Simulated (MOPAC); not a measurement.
# C4H8O (SMILES CC(C)C=O): PM6-D3

Aim: the vertical ionisation energy of C4H8O at PM6-D3, from 2 runs. 

The calculation is run with MOPAC 23.2.5.

1 further run of the same task is left out (set aside as unsound or not needed).

### Step 1. The molecule

C4H8O: 13 atoms, total charge 0, spin state singlet. SMILES: `CC(C)C=O`. Geometry: optimised at PM6-D3. This is one conformer, not always the lowest.

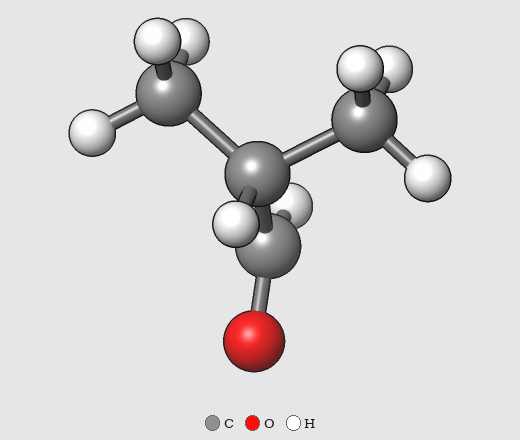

The structure, seen from a chosen angle (carbon grey, oxygen red, hydrogen white).

### Step 2. The harmonic vibrations at PM6-D3

input.mop

```
PM6-D3 THERMO(298,398,100) FORCE SINGLET AUX(PRECISION=9) THREADS=1
PM6-D3 frequencies

C -1.289836 1 -0.227815 1 0.353445 1
C 0.221251 1 -0.226406 1 0.124096 1
C 0.576815 1 -0.207839 1 -1.362243 1
C 0.821508 1 1.010392 1 0.791564 1
O 1.638944 1 0.925939 1 1.679292 1
H -1.750559 1 -1.118256 1 -0.092722 1
H -1.534347 1 -0.238974 1 1.422893 1
H -1.777511 1 0.645332 1 -0.094978 1
H 0.665242 1 -1.140233 1 0.596495 1
H 0.160972 1 0.666131 1 -1.876598 1
H 1.663092 1 -0.204862 1 -1.515990 1
H 0.181224 1 -1.097545 1 -1.868353 1
H 0.464371 1 1.981260 1 0.414951 1
```

On the command line:

```sh
$ mopac input.mop
```

input.out:

```text
MOPAC v23.2.5
PM6-D3 CALCULATION RESULTS
[...]
           Empirical Formula: C4 H8 O  =    13 atoms
      MOLECULAR POINT GROUP   :   Cs
[...]
 DIPOLE           X         Y         Z       TOTAL
 POINT-CHG.    -1.889     2.803    -0.162     3.384
 HYBRID         0.027    -0.040    -0.046     0.067
 SUM           -1.862     2.763    -0.208     3.338
          GRADIENT NORM =   0.01421
[...]
          ZERO POINT ENERGY      64.748 KCAL/MOL
[...]
 FREQUENCY            54.66         C  2 -- C  3         +12.3% (632.1%)      0.0%
[...]
 FREQUENCY           157.24         C  3 -- H 12         +16.8% (250.6%)      0.8%
[...]
 FREQUENCY          2693.83         C  3 -- H 11         +26.0% ( 52.5%)     98.0%
[...]
 FREQUENCY          2707.93         C  2 -- H  9         +41.5% ( 65.4%)    100.0%
[...]
 FREQUENCY          2785.89         C  3 -- H 12         +17.1% ( 39.8%)     96.0%
[...]
 FREQUENCY          2788.14         C  1 -- H  6         +17.5% ( 40.3%)     95.8%
[...]
   TEMP. (K)   PARTITION FUNCTION   H.O.F.    ENTHALPY  HEAT CAPACITY ENTROPY
                                   KCAL/MOL   CAL/MOLE    CAL/K/MOL  CAL/K/MOL
 298.00  VIB.     0.3021D+02                  2327.7477    15.8696    14.5841
         ROT.     0.9651D+05                   888.2803     2.9808    25.7887
         INT.     0.2916D+07                  3216.0280    18.8504    40.3727
         TRA.     0.5920D+27                  1480.4672     4.9680    38.7410
         TOT.                      -50.183    4696.4951    23.8184    79.1137
 298.00  VIB.     0.3021D+02                  2327.7477    15.8696    14.5841
         ROT.     0.9651D+05                   888.2803     2.9808    25.7887
[...]
           FORCE CONSTANT IN CARTESIAN COORDINATES (Millidynes/A)
    ATOM   CHEMICAL       X               Y               Z
   NUMBER   SYMBOL  FORCE CONSTANT  FORCE CONSTANT  FORCE CONSTANT
      1       C        7.077691        6.394328        6.289023
      2       C        7.430021        7.454430        6.998992
      3       C        6.507489        6.964530        6.289023
      4       C        6.575091       10.949991        6.715458
      5       O        4.433064        9.428205        1.009443
      6       H        1.195812        1.266070        2.914670
      7       H        1.229941        3.613999        0.532913
      8       H        1.266652        1.362690        2.771140
      9       H        1.132376        1.541935        2.966880
     10       H        0.890423        1.738988        2.771070
[...]
 * JOB ENDED NORMALLY *
[...]
```

Run time: 0.2 s. Hardware: 1 thread of Arm Neoverse N1, shared host.

### Step 3. The doublet cation: a single-point energy at PM6-D3

job.mop

```
PM6-D3 1SCF CHARGE=1 DOUBLET DISP AUX(PRECISION=9) THREADS=1
C4H8O

C     -1.289836 1    -0.227815 1     0.353445 1
C      0.221251 1    -0.226406 1     0.124096 1
C      0.576815 1    -0.207839 1    -1.362243 1
C      0.821508 1     1.010392 1     0.791564 1
O      1.638944 1     0.925939 1     1.679292 1
H     -1.750559 1    -1.118256 1    -0.092722 1
H     -1.534347 1    -0.238974 1     1.422893 1
H     -1.777511 1     0.645332 1    -0.094978 1
H      0.665242 1    -1.140233 1     0.596495 1
H      0.160972 1     0.666131 1    -1.876598 1
H      1.663092 1    -0.204862 1    -1.515990 1
H      0.181224 1    -1.097545 1    -1.868353 1
H      0.464371 1     1.981260 1     0.414951 1
```

On the command line:

```sh
$ mopac job.mop
```

job.out:

```text
MOPAC v23.2.5
PM6-D3 CALCULATION RESULTS
[...]
           Empirical Formula: C4 H8 O  =    13 atoms
      MOLECULAR POINT GROUP   :   Cs
[...]
     SCF FIELD WAS ACHIEVED
[...]
                              SUM =        165.89190 KCAL/MOL = FINAL HEAT OF FORMATION
          TOTAL ENERGY            =       -880.90257 EV
          ELECTRONIC ENERGY       =      -3236.52215 EV
          CORE-CORE REPULSION     =       2355.61958 EV
          COSMO AREA              =        119.51 SQUARE ANGSTROMS
          COSMO VOLUME            =        107.28 CUBIC ANGSTROMS
          IONIZATION POTENTIAL    =         17.283489 EV
          ALPHA SOMO LUMO (EV)    =        -17.283 -6.909
          BETA  SOMO LUMO (EV)    =        -17.307 -8.824
          NO. OF ALPHA ELECTRONS  =         15
          NO. OF BETA  ELECTRONS  =         14
          MOLECULAR WEIGHT        =         72.1066         POINT GROUP:  Cs
[...]
                             CARTESIAN COORDINATES
   1    C       -1.289836000    -0.227815000     0.353445000
   2    C        0.221251000    -0.226406000     0.124096000
   3    C        0.576815000    -0.207839000    -1.362243000
   4    C        0.821508000     1.010392000     0.791564000
   5    O        1.638944000     0.925939000     1.679292000
   6    H       -1.750559000    -1.118256000    -0.092722000
   7    H       -1.534347000    -0.238974000     1.422893000
   8    H       -1.777511000     0.645332000    -0.094978000
   9    H        0.665242000    -1.140233000     0.596495000
  10    H        0.160972000     0.666131000    -1.876598000
  11    H        1.663092000    -0.204862000    -1.515990000
  12    H        0.181224000    -1.097545000    -1.868353000
  13    H        0.464371000     1.981260000     0.414951000
[...]
              NET ATOMIC CHARGES AND DIPOLE CONTRIBUTIONS
  ATOM NO.   TYPE          CHARGE      No. of ELECS.   s-Pop       p-Pop
    1          C          -0.500868        4.5009     1.09156     3.40931
    2          C          -0.003800        4.0038     1.11201     2.89179
    3          C          -0.500867        4.5009     1.09156     3.40931
    4          C           0.185487        3.8145     1.20834     2.60618
    5          O           0.185577        5.8144     1.88013     3.93429
    6          H           0.218362        0.7816     0.78164
    7          H           0.184586        0.8154     0.81541
    8          H           0.187365        0.8126     0.81263
    9          H           0.184140        0.8159     0.81586
   10          H           0.187368        0.8126     0.81263
   11          H           0.184590        0.8154     0.81541
   12          H           0.218365        0.7816     0.78163
[...]
 DIPOLE           X         Y         Z       TOTAL
 POINT-CHG.     0.226     1.567     0.265     1.605
 HYBRID         0.399     0.350     0.438     0.688
 SUM            0.625     1.917     0.703     2.135
[...]
                    (S**2)  =    0.792751
[...]
 * JOB ENDED NORMALLY *
[...]
```

It took 0.04 s on 1 thread of Arm Neoverse N1, shared host.

### Step 4. Results

Level: PM6-D3.

| quantity | value |
| --- | --- |
| run 2, PM6-D3: heat of formation | -50.2 kcal/mol |
| run 2, PM6-D3: lowest harmonic wavenumber | 55 cm⁻¹ |
| run 2, PM6-D3: highest harmonic wavenumber | 2788 cm⁻¹ |
| run 2, PM6-D3: zero-point energy | 270.9 kJ/mol |
| doublet cation: total energy | -32.37257 Eh |
| doublet cation: HOMO energy (over α and β) | -17.28 eV |
| doublet cation: LUMO energy (over α and β) | -8.82 eV |
| doublet cation: dispersion energy | -10.85 kJ/mol |
| doublet cation: heat of formation | 165.9 kcal/mol |
| doublet cation: ⟨S²⟩ | 0.793 |
| vertical ionisation energy (to the doublet cation) | 9.370 eV |

**Reading.** Removing an electron at fixed nuclei costs 9.37 eV (904 kJ/mol). All 33 modes (run 2, PM6-D3) are real, so the shape is a minimum at this level.
